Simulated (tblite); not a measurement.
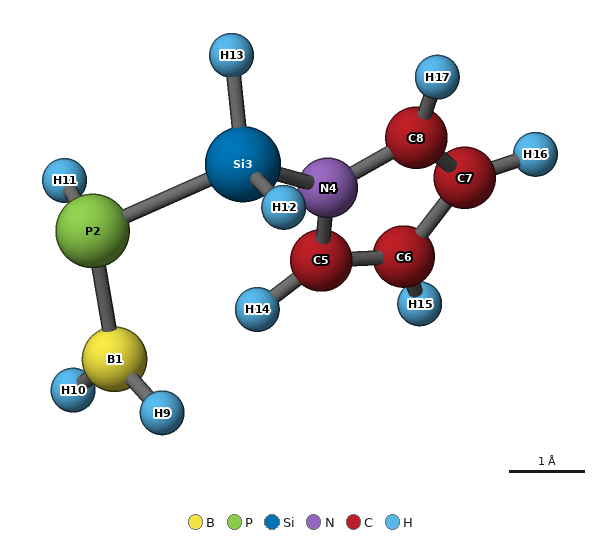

The structure as given in the input (ball-and-stick view, seen at a tilt; atoms are numbered from 1 in the order of the input).

**Run report: C4H9BNPSi, molecular dynamics (part 1 of 3)**

C4H9BNPSi, SMILES BP[SiH2]n1cccc1, computed with GFN2-xTB Langevin dynamics, gas phase (tblite 0.8.0).

Input:
```
{"job": {"kind": "md", "xc": "GFN2-xTB", "basis": "xTB", "temperature": 600, "steps": 2000, "every": 50}, "charge": 0, "multiplicity": 1}
B      2.806456     0.771614     0.472867
P      2.572057    -0.829134    -0.389673
Si     0.625292    -1.645821     0.316442
N     -0.649381    -0.442662     0.320917
C     -0.511565     0.922317     0.302855
C     -1.737733     1.505750     0.364810
C     -2.689575     0.457815     0.425190
C     -1.994412    -0.709831     0.396982
H      2.770091     0.779113     1.643087
H      3.131517     1.726836    -0.117519
H      2.246859    -0.456824    -1.678663
H      0.796167    -2.145372     1.684052
H      0.202355    -2.686701    -0.620982
H      0.468639     1.362339     0.249344
H     -1.948257     2.556963     0.366093
H     -3.754827     0.569300     0.479307
H     -2.340682    -1.723673     0.424444
```

The first line tells a small driver script what to run in tblite; the rest is the geometry in Å.

Hardware: 1 CPU thread, shared host.

Launch command:
```bash
OMP_NUM_THREADS=1 python <driver script> task.json out
```

Output:
```
t/fs     T/K      E/eV
    0.0   518.0   -586.83852
   25.0   447.0   -585.83912
   50.0   560.4   -585.97326
   75.0   557.2   -585.91271
  100.0   529.1   -585.88236
  125.0   650.2   -585.60627
  150.0   489.3   -585.08226
  175.0   464.4   -584.93881
  200.0   605.4   -585.50160
  225.0   653.6   -585.04831
  250.0   775.7   -585.43420
  275.0   701.1   -585.42542
  300.0   795.4   -585.36001
  325.0   846.3   -585.47297
  350.0   691.2   -585.02313
  375.0   656.8   -585.51540
  400.0   729.5   -585.35575
  425.0   735.5   -585.53387
  450.0   713.8   -585.31116
  475.0   710.5   -585.40067
  500.0   711.6   -584.71976
  525.0   887.0   -585.21160
  550.0   760.6   -584.96138
  575.0   718.9   -585.20330
  600.0   753.6   -585.71212
  625.0   635.8   -585.65839
  650.0   520.1   -585.40079
  675.0   465.2   -585.39064
  700.0   355.8   -585.18787
  725.0   548.2   -585.09613
  750.0   627.8   -584.72586
  775.0   767.3   -585.26853
  800.0  1001.9   -585.45036
  825.0   787.8   -585.08127
  850.0   828.6   -584.91519
  875.0  1071.8   -584.89371
  900.0  1093.6   -584.67929
  925.0  1218.2   -585.12743
  950.0   930.4   -584.33767
  975.0   980.6   -584.17503
 1000.0  1356.2   -584.58331
```

Trajectory as extended XYZ (Å, eV, eV/Å), 41 frames, from step=0 to step=40:
```
17
Properties=species:S:1:pos:R:3:forces:R:3 step=0 time_fs=0.0 energy=-586.83852 temperature=518.0
B     2.8065    0.7716    0.4729   -0.0006  -0.0030   0.0005
P     2.5721   -0.8291   -0.3897   -0.0021   0.0057   0.0012
Si    0.6253   -1.6458    0.3164    0.0051  -0.0068   0.0042
N    -0.6494   -0.4427    0.3209   -0.0004  -0.0031  -0.0015
C    -0.5116    0.9223    0.3029   -0.0006  -0.0010  -0.0010
C    -1.7377    1.5058    0.3648    0.0007   0.0022   0.0031
C    -2.6896    0.4578    0.4252   -0.0005   0.0032  -0.0006
C    -1.9944   -0.7098    0.3970   -0.0059  -0.0057   0.0008
H     2.7701    0.7791    1.6431   -0.0011   0.0000  -0.0043
H     3.1315    1.7268   -0.1175    0.0001  -0.0024   0.0021
H     2.2469   -0.4568   -1.6787   -0.0059  -0.0043   0.0059
H     0.7962   -2.1454    1.6841    0.0033   0.0024  -0.0053
H     0.2024   -2.6867   -0.6210    0.0007   0.0024  -0.0021
H     0.4686    1.3623    0.2493   -0.0007   0.0038   0.0012
H    -1.9483    2.5570    0.3661   -0.0005   0.0067  -0.0029
H    -3.7548    0.5693    0.4793    0.0014   0.0000  -0.0004
H    -2.3407   -1.7237    0.4244    0.0071   0.0001  -0.0009
17
Properties=species:S:1:pos:R:3:forces:R:3 step=1 time_fs=25.0 energy=-585.83912 temperature=447.0
B     2.8550    0.7407    0.4670    1.0878   0.3084   1.5639
P     2.6254   -0.8569   -0.3699   -0.4051  -0.2434   0.4018
Si    0.5876   -1.5478    0.3050    1.6845  -2.0456  -0.3171
N    -0.7032   -0.4410    0.3517    1.8863  -0.8003   0.4439
C    -0.5770    0.8700    0.3014    3.6689   2.6667   0.2006
C    -1.7375    1.5108    0.3919   -2.6770  -0.0838  -1.3811
C    -2.7126    0.4251    0.3502    0.3451  -0.3471   0.1774
C    -1.9752   -0.7618    0.4607   -3.2245   1.2489  -0.9863
H     3.1189    0.6878    1.7065   -0.5495   0.3818  -1.5949
H     3.1159    1.6643   -0.2391   -0.1881  -0.1772   0.6435
H     2.2801   -0.2655   -1.5312   -0.2964  -0.1265  -0.8956
H     0.8347   -2.1625    1.6733   -0.2965   0.2794  -0.7517
H     0.2859   -2.4955   -0.8688    0.0038   0.4610   0.8922
H     0.4717    1.3080    0.2780   -1.3394  -0.4940   0.0336
H    -1.9402    2.5609    0.1299    0.1030  -0.8347   0.6780
H    -3.7869    0.5315    0.1505    0.7514  -0.1110   0.6037
H    -2.2121   -1.7932    0.3200   -0.5543  -0.0828   0.2881
17
Properties=species:S:1:pos:R:3:forces:R:3 step=2 time_fs=50.0 energy=-585.97326 temperature=560.4
B     3.0831    0.7816    0.4439   -1.1240  -0.6270   1.1182
P     2.6410   -0.8119   -0.3515    0.0170   0.1038  -0.4420
Si    0.6569   -1.6330    0.3219   -0.5018   2.5457   0.3622
N    -0.7186   -0.3908    0.2796    2.2884  -0.6808  -0.3846
C    -0.6198    0.9953    0.3338   -0.9635  -1.4471  -0.0260
C    -1.8836    1.4476    0.3803   -1.8117  -0.4456   0.6584
C    -2.8320    0.3709    0.4216    3.5453  -0.7836  -0.6144
C    -2.0179   -0.7522    0.2747   -2.1988  -0.3314   1.0154
H     2.6918    0.6899    1.6679    0.8116   0.4835  -1.6358
H     3.5994    1.7072   -0.0708   -0.0697  -0.3713   0.2969
H     2.6102   -0.8013   -1.7759   -0.0543   0.2000   0.8309
H     0.7522   -1.8016    1.7588    0.1516  -0.3483   0.2355
H     0.2782   -2.6681   -0.5537   -0.2967  -0.9010  -0.6207
H     0.2551    1.5697    0.4194    0.9237  -0.0367  -0.1748
H    -2.2569    2.3968    0.5945    0.0390   1.4940  -0.1108
H    -3.8447    0.4899    0.5953   -1.3415  -0.1312  -0.0630
H    -2.3343   -1.8221    0.4024    0.5852   1.2771  -0.4455
17
Properties=species:S:1:pos:R:3:forces:R:3 step=3 time_fs=75.0 energy=-585.91271 temperature=557.2
B     3.1127    0.8037    0.4445    1.0216   0.3981   0.2348
P     2.6168   -0.8135   -0.2711    0.2065   0.5829  -0.5661
Si    0.6526   -1.5093    0.3626   -0.0448  -1.6763   0.6242
N    -0.6729   -0.3844    0.1293    0.9407  -0.3876   0.6010
C    -0.7236    0.9636    0.3952    2.1675   0.2670  -0.5556
C    -1.9666    1.4060    0.5457   -2.7067   0.3248  -1.0594
C    -2.7812    0.2515    0.2894   -0.5216  -0.7692   0.1730
C    -1.9402   -0.8439    0.1446   -1.8282   2.7672   0.0057
H     2.9027    1.2544    1.5758    0.0466  -0.7249  -1.2341
H     4.0477    1.2532   -0.1951   -0.8508   0.1227   0.4975
H     2.4449   -0.5993   -1.6729    0.2323  -0.0543   0.9110
H     0.8546   -2.0203    1.8386   -0.3424   0.6061  -1.1009
H     0.4695   -2.8422   -0.4400   -0.1722   1.2161   0.5135
H     0.1495    1.5661    0.2233    0.3526  -0.1108   0.4801
H    -2.3867    2.4372    0.5697    0.7473  -1.1227   0.2696
H    -3.8772    0.2247    0.1523    0.9212   0.0571   0.4567
H    -2.2174   -1.8174   -0.0544   -0.1696  -1.4960  -0.2508
17
Properties=species:S:1:pos:R:3:forces:R:3 step=4 time_fs=100.0 energy=-585.88236 temperature=529.1
B     3.3278    0.7934    0.3027   -1.2457   0.9813   2.2883
P     2.6687   -0.7979   -0.1753    0.7059  -0.3947   0.0509
Si    0.6420   -1.4483    0.3838   -1.0888  -0.2516  -1.2236
N    -0.7499   -0.3870    0.1382    2.4464  -1.6534  -0.6242
C    -0.7172    0.9078    0.4502   -1.4589   0.7241   0.5740
C    -2.0131    1.3275    0.5018   -0.8556  -0.1132   0.8425
C    -2.8469    0.1563    0.3024   -1.2237   1.8704  -0.7463
C    -2.0092   -0.8232   -0.0817   -0.1540  -1.0602   0.3326
H     3.0564    1.0231    1.4817    0.5273  -0.1289  -0.6637
H     3.6708    1.7363   -0.2661    0.4357  -0.2145  -0.5823
H     2.6511   -0.6279   -1.4996   -0.3015  -0.2898  -1.0757
H     0.5389   -1.7186    1.8073    0.2677  -0.2940   0.1803
H     0.1932   -2.3665   -0.7434    0.6207  -0.0130   0.7571
H     0.1713    1.3560    0.8109    0.4888   0.4128  -0.2715
H    -2.3044    2.3325    0.7768   -0.2474  -0.3364  -0.1246
H    -3.9596    0.1253    0.2953    1.2198   0.1670  -0.0568
H    -2.1484   -1.8542   -0.4114   -0.1365   0.5942   0.3430
17
Properties=species:S:1:pos:R:3:forces:R:3 step=5 time_fs=125.0 energy=-585.60627 temperature=650.2
B     3.3471    0.9034    0.2536    0.9385  -0.1827  -0.0678
P     2.8134   -0.8645   -0.0467   -0.5188   0.6222  -0.5729
Si    0.6836   -1.5740    0.3776   -0.5398   2.7822   0.4966
N    -0.7847   -0.3502    0.1129    0.5605  -1.7642  -0.1656
C    -0.8594    0.9702    0.3973   -1.0647   0.8359   0.9592
C    -2.1669    1.3851    0.5501    0.6850  -1.1124  -0.9244
C    -2.9806    0.2855    0.1094    2.3202   0.5745   1.0511
C    -2.1005   -0.7455   -0.0693   -0.5146  -1.8405  -0.2954
H     3.9700    1.3051    1.1977   -0.8370  -0.3717  -0.1930
H     3.5882    1.4671   -0.7539   -0.2182   0.1388   0.1729
H     2.6380   -0.6805   -1.4440   -0.0721  -0.3284   0.5749
H     0.8085   -1.9770    1.7752   -0.2984   0.1272   0.1832
H     0.6043   -2.7019   -0.4455   -0.4417  -1.0067  -1.0080
H    -0.0558    1.6392    0.4889    1.1506   0.1218   0.2798
H    -2.4566    2.3090    0.9946   -0.2296   0.3320  -0.4075
H    -4.0024    0.4000   -0.0180   -1.3581  -0.4573  -0.0974
H    -2.3464   -1.8341   -0.2473    0.4382   1.5293   0.0143
17
Properties=species:S:1:pos:R:3:forces:R:3 step=6 time_fs=150.0 energy=-585.08226 temperature=489.3
B     3.4022    0.8819    0.0402   -0.7475  -0.0905   0.0046
P     2.8981   -0.9027    0.0434   -1.3506  -1.1277   0.3294
Si    0.6549   -1.4915    0.3771   -1.5166   0.2569   0.5723
N    -0.7540   -0.3420    0.1560   -1.1500   0.2626   0.9328
C    -0.9332    0.9823    0.5482   -0.6048   0.3785  -1.0981
C    -2.2373    1.4382    0.3664    0.5872  -0.6314  -0.2789
C    -2.9410    0.2398    0.0573   -0.6812   0.9128   0.0732
C    -2.0638   -0.8142   -0.0100   -0.0634   1.9257  -0.4303
H     3.7529    1.1648    1.1444   -0.0973   0.2790  -0.5805
H     3.2913    1.6026   -0.8957    0.3931  -0.2707   0.3962
H     2.5056   -1.4454   -1.1769    0.6610   0.6896  -0.5933
H     0.3260   -1.8020    1.8364    0.6296  -0.0799  -0.6925
H     0.0737   -2.6043   -0.5933    0.8602   0.9288   0.7817
H    -0.1106    1.5598    0.8597    0.8517   0.3746   0.0803
H    -2.7199    2.4566    0.2262    1.1609  -1.4893   0.8626
H    -4.0369    0.3303   -0.0237    0.8223  -0.8217  -0.2001
H    -2.3590   -1.6828   -0.4981    0.2453  -1.4973  -0.1594
17
Properties=species:S:1:pos:R:3:forces:R:3 step=7 time_fs=175.0 energy=-584.93881 temperature=464.4
B     3.3149    0.8035    0.0469   -0.1210  -1.0759   0.0738
P     2.7945   -1.0002    0.0789    0.6866   1.3632   1.0764
Si    0.6132   -1.2491    0.4201    1.3044   0.2698   0.7530
N    -0.8185   -0.3348    0.2839    2.3347  -0.5826  -0.6646
C    -0.7749    1.0226    0.4995   -2.9836  -0.7608   0.3878
C    -2.1151    1.3223    0.3558   -1.3778  -0.7869  -0.3241
C    -2.9364    0.1359   -0.0578    3.9427   2.1437   0.7529
C    -1.9848   -0.8490   -0.2020   -1.3019   2.4752   1.5501
H     3.3360    1.5053    0.9821   -0.1216  -0.0057  -0.2306
H     3.7496    0.9604   -1.0185    0.3021   0.9022   0.0698
H     3.0068   -1.1278   -1.2449   -0.4048  -0.4919  -0.7559
H     0.6917   -1.9551    1.6472   -0.1644  -0.2380   1.1993
H     0.5900   -2.1816   -0.5700   -0.5657  -2.1957  -2.2526
H     0.0981    1.4939    0.9777   -0.8940  -0.2883  -0.7334
H    -2.6517    2.1895    0.6215   -0.0180   1.0591  -0.0495
H    -3.9736    0.1380   -0.1432   -0.9577  -0.0139  -0.3523
H    -2.2466   -1.8416   -0.1029    0.3399  -1.7736  -0.5002
17
Properties=species:S:1:pos:R:3:forces:R:3 step=8 time_fs=200.0 energy=-585.50160 temperature=605.4
B     3.3156    0.8140    0.0297   -0.1069  -1.1385   0.1805
P     2.7519   -0.9188    0.0333    1.4220  -0.3257  -1.4463
Si    0.6888   -1.3849    0.4263   -1.9975  -1.4523  -0.5738
N    -0.7002   -0.2984    0.1963   -0.3410  -1.1525   0.7196
C    -0.9443    0.9512    0.6628    1.2426   1.5860  -0.7067
C    -2.2320    1.3779    0.4373    0.4880  -2.3926  -1.0943
C    -2.9018    0.1942   -0.1573    3.3779   1.3317   1.9614
C    -1.9239   -0.7983   -0.0983   -2.6756  -0.4390  -2.7375
H     2.6285    1.3622    0.7540   -0.4004   0.9231   0.5278
H     4.3864    1.1705   -0.1898    0.2364   0.1079  -0.4685
H     3.0602   -1.7287   -1.1371   -0.1600   0.7978   1.0057
H     0.6158   -1.7624    1.8379    0.0641  -0.0280   0.1814
H     0.2361   -2.6685   -0.4589    0.5413   1.3583   0.7962
H    -0.0133    1.5232    0.7915   -0.8540   0.0479   0.5333
H    -2.5152    2.3937    0.5444   -0.5682   0.1789   0.1463
H    -3.8322    0.1787   -0.6231   -1.1115  -0.2160  -0.0586
H    -2.1412   -1.7474   -0.6593    0.8427   0.8132   1.0334
17
Properties=species:S:1:pos:R:3:forces:R:3 step=9 time_fs=225.0 energy=-585.04831 temperature=653.6
B     3.3584    0.7933    0.1358    2.3981   0.2330  -1.0583
P     2.7854   -0.8398   -0.0686   -0.7242  -1.3263  -0.1492
Si    0.5893   -1.5151    0.4593    0.9169   0.7536   0.6114
N    -0.7167   -0.2940    0.3123    0.5271  -0.4598  -1.1774
C    -0.9822    0.9926    0.7065   -1.3286  -1.0642  -0.3231
C    -2.3034    1.3488    0.4928    1.7911   0.4781   1.0271
C    -2.8254    0.2123   -0.1821   -1.9247   0.6838   0.8241
C    -1.8208   -0.7230   -0.3717   -2.3054   0.2797   0.7747
H     2.7969    1.7296    0.3936   -0.9629   0.8331   0.4226
H     4.5060    0.9502   -0.3028   -0.8569  -0.1059   0.6310
H     3.8959   -1.7194   -0.3109   -1.2167   0.3894   0.2133
H     0.6658   -1.7281    1.9592   -0.1802  -0.0915  -0.7320
H     0.2049   -2.5871   -0.4851    0.1650   0.2736   0.3508
H    -0.3218    1.3928    1.3612    1.8956   1.4505   1.3416
H    -2.6775    2.3438    0.9684    0.2137  -2.1670  -1.4288
H    -3.9480    0.1975   -0.1088    1.3264  -0.6985  -1.2640
H    -1.9802   -1.7497   -0.6897    0.2658   0.5385  -0.0636
17
Properties=species:S:1:pos:R:3:forces:R:3 step=10 time_fs=250.0 energy=-585.43420 temperature=775.7
B     3.5649    0.8113    0.1454    0.7235  -1.5219   0.0467
P     2.6263   -0.7758   -0.1200    0.1850   1.3294  -0.1981
Si    0.6109   -1.4253    0.5119   -0.5233  -0.7580  -0.6550
N    -0.6993   -0.3045    0.1383    1.2490  -1.2636   0.3682
C    -0.8976    0.8084    0.9352   -0.6067   0.1349  -2.0167
C    -2.2057    1.1297    0.6523    0.8729   1.1167   0.6995
C    -2.8356    0.2069   -0.2403    1.9120   1.5300   1.8725
C    -1.8643   -0.6928   -0.4997    0.5980   2.4883   1.8700
H     2.8535    1.6627    0.2992   -0.9190   1.2719   0.0511
H     4.7418    1.0783    0.0800   -0.8107  -0.7189   0.0032
H     3.1594   -1.9602    0.2192    0.8067  -0.4710   0.0946
H     0.3664   -1.9122    1.8777    0.1607   0.1869   0.1533
H     0.4423   -2.6949   -0.3377    0.0077   0.8324   0.3602
H    -0.0567    1.4918    1.1983   -1.0023  -1.1830   0.2037
H    -2.5197    2.0803    1.0115   -1.0218   0.2622   0.1284
H    -3.7643    0.5330   -0.5394   -1.6817  -0.5487  -0.9298
H    -1.7936   -1.4200   -1.1759    0.0501  -2.6875  -2.0520
17
Properties=species:S:1:pos:R:3:forces:R:3 step=11 time_fs=275.0 energy=-585.42542 temperature=701.1
B     3.5258    0.7782    0.0781    2.3881  -1.7901   0.9553
P     2.5793   -0.6716   -0.1972   -0.4761  -0.9899  -0.8644
Si    0.6685   -1.3757    0.5841   -0.9961  -0.8286   0.1505
N    -0.6825   -0.3884    0.0024    2.5050   1.1400   2.9545
C    -0.9824    0.6394    0.9252    2.1906   0.3875   1.3619
C    -2.2740    1.0646    0.8457    2.0081  -2.1013  -1.0498
C    -2.7541    0.2137   -0.1687   -3.4085   0.6655  -0.8813
C    -1.8136   -0.6289   -0.6128   -2.0157  -2.3858  -2.5444
H     3.2627    1.8167   -0.1255   -0.7273   2.2217  -0.3329
H     4.6623    0.4064    0.3531   -0.6353   0.7788  -0.2759
H     3.3903   -1.7094    0.1859   -0.1151  -0.1597   0.1528
H     0.7492   -1.3137    2.0981   -0.1959  -0.1747  -0.6637
H     0.2496   -2.7576    0.1021    0.4358   0.7121   0.2606
H    -0.1835    0.9799    1.6976   -1.3462  -0.5650  -1.6613
H    -2.7003    1.5959    1.6135   -1.1325   1.3405   0.6834
H    -3.7569    0.2292   -0.6272    0.5073   0.0982   0.5570
H    -2.0575   -1.4971   -1.3400    1.0138   1.6509   1.1975
17
Properties=species:S:1:pos:R:3:forces:R:3 step=12 time_fs=300.0 energy=-585.36001 temperature=795.4
B     3.6980    0.9043    0.1256   -0.3073  -2.6258   0.2490
P     2.6108   -0.5776   -0.3217    0.9950  -0.8752   0.8112
Si    0.6624   -1.4857    0.6136    0.4483   3.5780   0.3999
N    -0.7342   -0.4733    0.1478    2.0180   2.3221   1.8197
C    -1.0198    0.6765    0.9926   -0.6974  -2.6027  -1.1784
C    -2.3267    0.9222    0.8723   -2.4399   2.6705   0.9109
C    -2.8194    0.1724   -0.1997   -3.2927   0.4443  -0.3754
C    -1.8173   -0.5538   -0.6318    0.8313  -3.5165  -2.3813
H     3.1255    1.8282    0.0115   -0.8844   2.3780  -0.2288
H     4.8201    0.8153    0.4321   -0.0828  -0.1411  -0.1550
H     3.4357   -1.6372    0.2068   -0.5996   0.5168  -0.4951
H     0.7638   -1.3227    2.0922   -0.1175  -0.1069  -0.3313
H     0.5285   -2.8024    0.2486   -0.2787  -2.0553  -0.7972
H    -0.3958    1.1437    1.6518    1.6703   0.3866   1.2286
H    -2.9964    1.7052    1.3946    1.5290  -1.2842  -0.7287
H    -3.8488    0.0507   -0.6054    1.0057   0.6462   0.4807
H    -1.8487   -1.2396   -1.4982    0.2027   0.2652   0.7711
```

Cost: the tblite run behind this (17 atoms in its input) took 70 s on one thread (processor not recorded).
